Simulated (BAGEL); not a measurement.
**GeHOF (SMILES [OH][Ge][F]) at HF/3-21G (density fitting with qzvpp-jkfit)**

What is the vertical ionisation energy of GeHOF at HF/3-21G (density fitting with qzvpp-jkfit)? 

Program for the calculation: BAGEL 1.2.2.

2 further runs of the same task are left out: 2 set aside as unsound or not needed.

### Step 1. The structure to begin with

GeHOF has 4 atoms, charge 0, and is taken as a singlet. SMILES: `[OH][Ge][F]`. The coordinates come from a PBE0-D4/def2-TZVP relaxation.

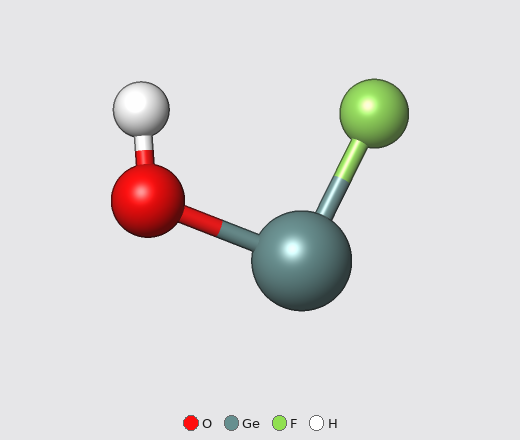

Viewed from a chosen angle; oxygen red, germanium teal, fluorine green, hydrogen white.

### Step 2. A single-point energy at HF/3-21G (density fitting with qzvpp-jkfit)

Contents of input.json:

```json
{ "bagel" : [

{
  "title" : "molecule",
  "basis" : "3-21g",
  "df_basis" : "qzvpp-jkfit",
  "angstrom" : "true",
  "geometry" : [
    { "atom" : "O", "xyz" : [      -0.819700,       0.539200,      -0.381100 ] },
    { "atom" : "Ge", "xyz" : [      -0.389900,      -0.693000,       0.815800 ] },
    { "atom" : "F", "xyz" : [       1.336900,      -0.758800,       0.447800 ] },
    { "atom" : "H", "xyz" : [      -0.071800,       0.852400,      -0.902700 ] }
  ]
},

{ "title" : "hf" },

{ "title" : "print", "file" : "orbitals.molden", "orbitals" : "true" }

]}
```

Command:

```
BAGEL_NUM_THREADS=1 BAGEL input.json > input.out
```

Standard output:

```text
* using 1 threads per process

  ===============================================================
  ===============================================================

  *** Geometry ***

  { "atom" : "O", "xyz" : [     -1.549009,      1.018940,     -0.720175 ] },
  { "atom" : "Ge", "xyz" : [     -0.736804,     -1.309580,      1.541639 ] },
  { "atom" : "F", "xyz" : [      2.526375,     -1.433924,      0.846219 ] },
  { "atom" : "H", "xyz" : [     -0.135682,      1.610803,     -1.705856 ] },

  Number of auxiliary basis functions:      438

  Since a DF basis is specified, we compute 2- and 3-index integrals:
    o Being stored without compression. Storage requirement is 0.006 GB

  Number of basis functions:       42
  Number of electrons      :       50

    * METHOD: MOLECULE                             0.14

  *** RHF ***

  === Nuclear Repulsion ===
   190.6711972541

      * DIIS with orbital gradients will be used.

  === RHF iteration (3-21g) ===
      0      -2239.15227746          0.03780307           0.03
      1      -2239.27622094          0.02547496           0.03
      2      -2239.35021208          0.00144220           0.03
      3      -2239.35090082          0.00077552           0.03
      4      -2239.35102136          0.00020051           0.03
      5      -2239.35104280          0.00004623           0.03
      6      -2239.35104382          0.00000889           0.03
      7      -2239.35104386          0.00000288           0.03
      8      -2239.35104386          0.00000130           0.03
      9      -2239.35104386          0.00000044           0.03
     10      -2239.35104386          0.00000017           0.03
     11      -2239.35104386          0.00000006           0.03
     12      -2239.35104386          0.00000002           0.03
     13      -2239.35104386          0.00000001           0.03
    * SCF iteration converged.

    * Permanent dipole moment:
           (    0.090111,     0.040596,    -0.065782) a.u.

    * METHOD: HF                                   0.55

    * METHOD: PRINT                                0.01

  ===============================================================
```

Run time: 0.83 s. Hardware: 1 thread of Arm Neoverse V1, shared host.

### Step 3. The doublet cation at the same level

Contents of hf.json:

```json
{ "bagel": [

{
  "title": "molecule",
  "basis": "3-21g",
  "df_basis": "qzvpp-jkfit",
  "angstrom": "true",
  "geometry": [
    { "atom": "O", "xyz": [   -0.819700,    0.539200,   -0.381100 ] },
    { "atom": "Ge", "xyz": [   -0.389900,   -0.693000,    0.815800 ] },
    { "atom": "F", "xyz": [    1.336900,   -0.758800,    0.447800 ] },
    { "atom": "H", "xyz": [   -0.071800,    0.852400,   -0.902700 ] }
  ]
},
{ "title": "uhf", "charge": 1, "nopen": 1 },
{ "title": "print", "file": "orbitals.molden", "orbitals": "true" }

]}
```

Command:

```
BAGEL_NUM_THREADS=1 BAGEL hf.json > hf.out
```

Standard output:

```text
* using 1 threads per process

  ===============================================================
  ===============================================================

  *** Geometry ***

  { "atom" : "O", "xyz" : [     -1.549009,      1.018940,     -0.720175 ] },
  { "atom" : "Ge", "xyz" : [     -0.736804,     -1.309580,      1.541639 ] },
  { "atom" : "F", "xyz" : [      2.526375,     -1.433924,      0.846219 ] },
  { "atom" : "H", "xyz" : [     -0.135682,      1.610803,     -1.705856 ] },

  Number of auxiliary basis functions:      438

  Since a DF basis is specified, we compute 2- and 3-index integrals:
    o Being stored without compression. Storage requirement is 0.006 GB

  Number of basis functions:       42
  Number of electrons      :       50

    * METHOD: MOLECULE                             0.14

  *** Open-shell HF ***

  === Nuclear Repulsion ===
   190.6711972541

      * DIIS with orbital gradients will be used.

  === UHF iteration (3-21g) ===
      0      -2238.77465345          0.06917143           0.06
      1      -2238.89953716          0.05304388           0.06
      2      -2238.94921573          0.03563807           0.06
      3      -2238.98671225          0.00161618           0.06
      4      -2238.98724926          0.00099807           0.06
      5      -2238.98737002          0.00032442           0.06
      6      -2238.98740976          0.00014936           0.06
      7      -2238.98742518          0.00008728           0.06
      8      -2238.98743264          0.00005693           0.06
      9      -2238.98743651          0.00003848           0.06
     10      -2238.98743848          0.00002355           0.06
     11      -2238.98743904          0.00001829           0.06
     12      -2238.98743938          0.00001048           0.06
     13      -2238.98743954          0.00000642           0.06
     14      -2238.98743959          0.00000302           0.06
     15      -2238.98743959          0.00000199           0.06
     16      -2238.98743960          0.00000115           0.06
     17      -2238.98743960          0.00000050           0.06
     18      -2238.98743960          0.00000034           0.06
     19      -2238.98743960          0.00000018           0.06
     20      -2238.98743960          0.00000014           0.06
     21      -2238.98743960          0.00000011           0.06
     22      -2238.98743960          0.00000009           0.06
     23      -2238.98743960          0.00000006           0.06
     24      -2238.98743960          0.00000004           0.06
     25      -2238.98743960          0.00000003           0.06
     26      -2238.98743960          0.00000002           0.06
     27      -2238.98743960          0.00000001           0.06
     28      -2238.98743960          0.00000001           0.06
    * SCF iteration converged.

    * S^2 (UHF) is 0.7654

    * Permanent dipole moment:
           (    0.711935,     0.514750,    -0.725916) a.u.

    * METHOD: UHF                                  1.89

    * METHOD: PRINT                                0.01

  ===============================================================
```

Run time: 2.2 s. Hardware: 1 thread of Arm Neoverse V1, shared host.

### Step 4. Summary of results

At HF/3-21G (density fitting with qzvpp-jkfit):

```
                                          quantity           value
                       singlet GeHOF: total energy  -2239.35104 Eh
                      singlet GeHOF: dipole moment          0.30 D
                        singlet GeHOF: HOMO energy       -10.56 eV
                        singlet GeHOF: LUMO energy         1.26 eV
                      singlet GeHOF: HOMO–LUMO gap        11.82 eV
                      doublet cation: total energy  -2238.98744 Eh
                              doublet cation: ⟨S²⟩           0.765
vertical ionisation energy (to the doublet cation)        9.894 eV
```

What this shows: The vertical ionisation energy comes to 9.89 eV (228 kcal/mol). −ε(HOMO) before ionisation, 10.56 eV, is 0.67 eV above this ionisation energy.
